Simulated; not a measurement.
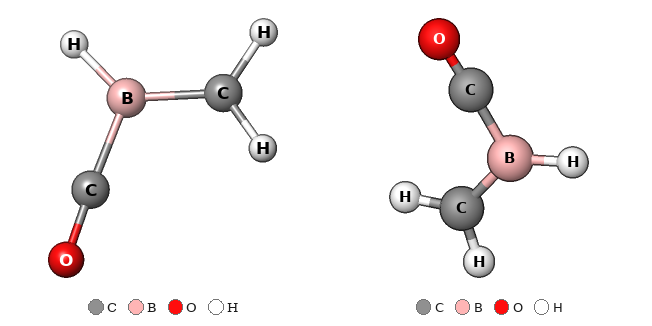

The same structure drawn twice, from different directions.

The geometry was computed by an optimisation with PBE0-D4/def2-TZVP. No frequency run is at hand to confirm it as a minimum.

What does the picture show?

It has 7 atoms: 2 carbon, 3 hydrogen, 1 boron and 1 oxygen (C2H3BO). The point group is Cs. All atoms lie on one plane. Coordination: 1 C trigonal planar; 1 B trigonal planar; 1 C linear.

More results for the same structure follow; atom numbers are the same in all pictures, views and colours differ.

## Shape

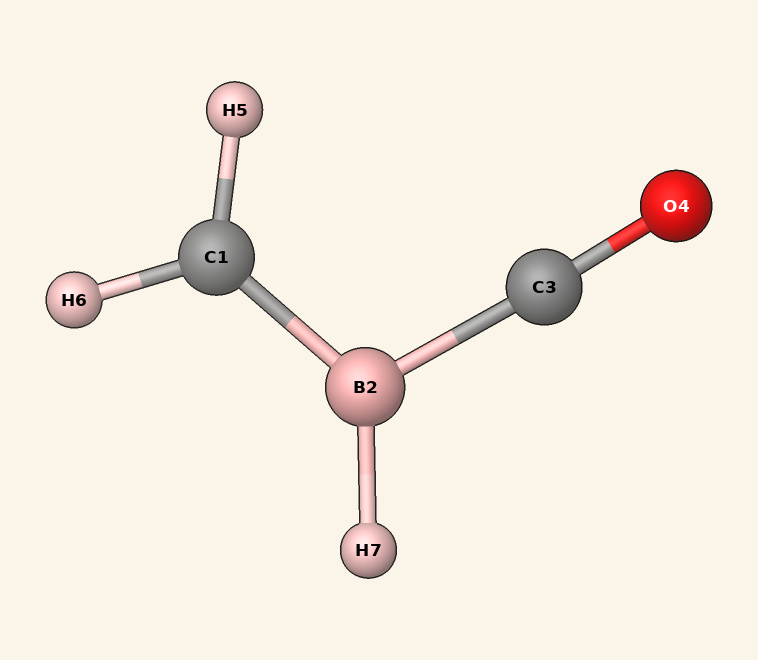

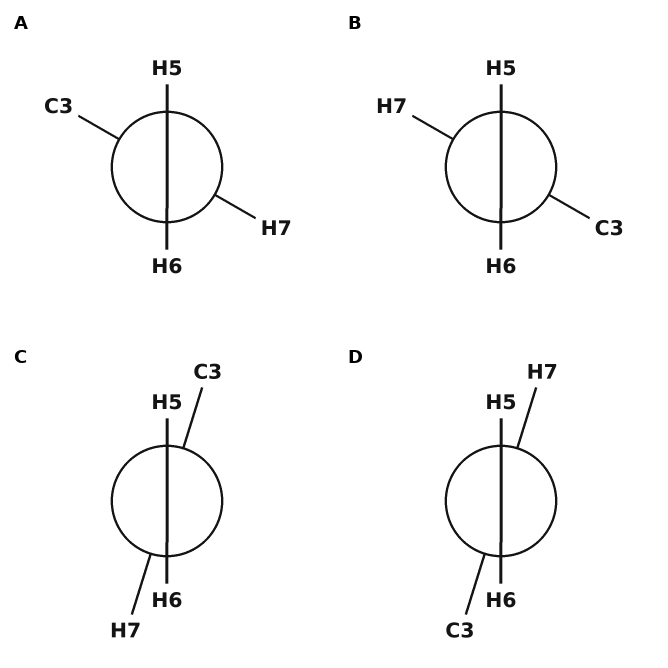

Depth is shown by fading: the farther an atom, the more it takes the colour of the background. Bonds that would overlap in a projection are set slightly apart. No frequency run is at hand to confirm it as a minimum.

Question: Which Newman projection shows the view along C1–B2, with C1 in front?

Answer: C. The torsion angle H5–C1–B2–C3 is 0°, synperiplanar (eclipsed).

## Electronic properties

No frequency run is at hand to confirm it as a minimum. Level of theory: RKS PBE0-D4/def2-TZVPP.

Question: What is the dispersion correction?

Answer: −8.0 kJ/mol.

Question: What is the HOMO energy (Kohn–Sham orbital)?

Answer: −7.00 eV.

Question: Give the HOMO–LUMO gap at this level.

Answer: 4.82 eV.

## Dipole moment

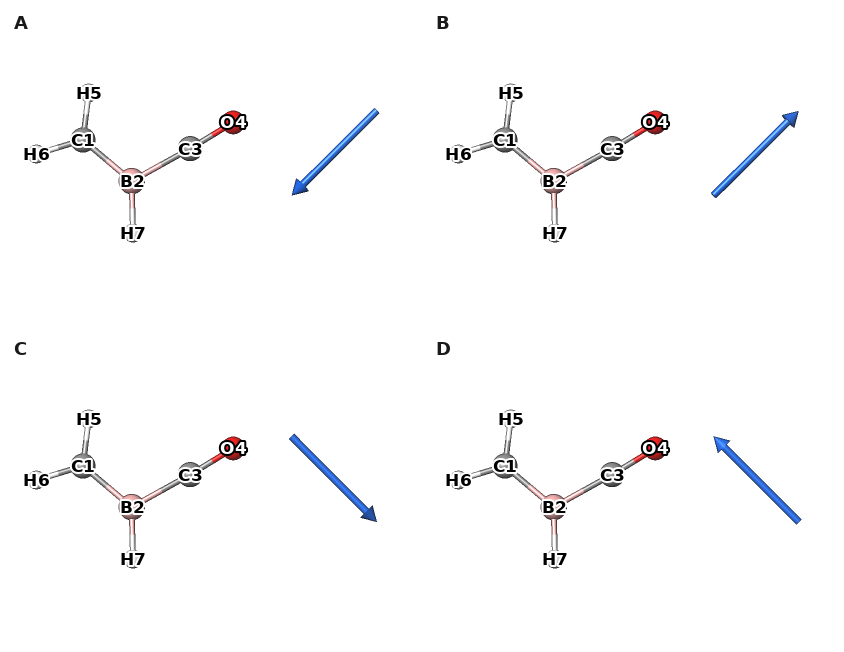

The same molecule four times, each with an arrow. No frequency run is at hand to confirm it as a minimum. Method: RKS PBE0-D4/def2-TZVP.

Question: Which arrow points along the dipole moment, from the negative to the positive end?

Answer: B. The dipole moment is 0.77 D; it points from the side of H6 to the side of O4 (the outermost atoms at the two ends).

## Charges

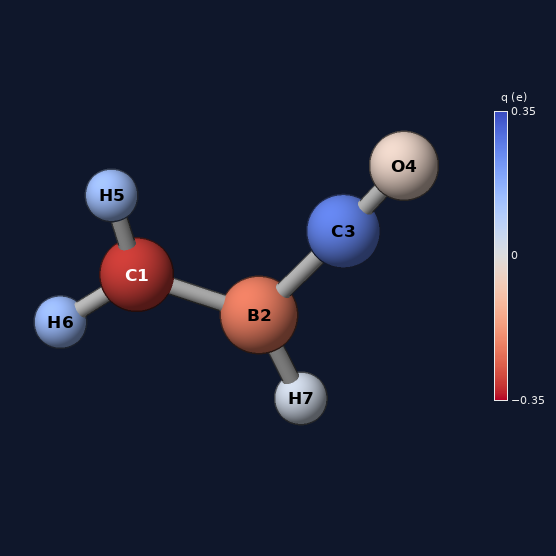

Atoms are coloured by their Mulliken charges. No frequency run is at hand to confirm it as a minimum. Level of theory: RKS PBE0-D4/def2-TZVP.

Question: Which atom carries the highest charge (most positive or least negative)?

Answer: C3 (0.26 e).

Question: And the lowest?

Answer: C1 (−0.31 e).

List the Mulliken charges.

```json
{"atom": "C1", "value (e)": "−0.31"}
{"atom": "B2", "value (e)": "−0.22"}
{"atom": "C3", "value (e)": "0.26"}
{"atom": "O4", "value (e)": "−0.04"}
{"atom": "H5", "value (e)": "0.13"}
{"atom": "H6", "value (e)": "0.14"}
{"atom": "H7", "value (e)": "0.03"}
```

Mulliken values depend strongly on the basis set and can even reverse the polarity of a bond.

Wall-clock times with 7 atoms in the input: PBE0-D4/def2-TZVPP, 1.7 s; PBE0-D4/def2-TZVP, 16 s. They ran on 2 threads of Arm Neoverse V1. Launch command: `dft run in.yaml --threads 2 --pin off --events-out ev --progress --plain --max-ram 4352MiB`. Each time covers all that its run computed. The hosts were shared, so the times are rough. The program was a development build.
